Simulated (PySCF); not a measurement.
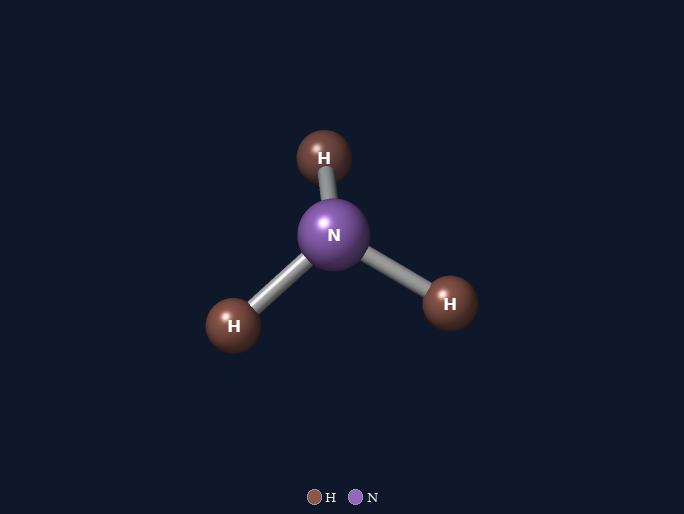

Rendered structure (ball-and-stick style).

The geometry was computed by an optimisation with PBE0-D4/def2-TZVP. No frequency run is at hand to confirm it as a minimum.

Identify the structure.

Formula NH₃. This geometry has C3v symmetry. Coordination: 1 N trigonal pyramidal.

The PBE0-D4/def2-TZVP relaxation behind this (4 atoms in its input) needed 3.8 s (wall time) on 4 threads of Arm Neoverse V1. The host was shared with other jobs.
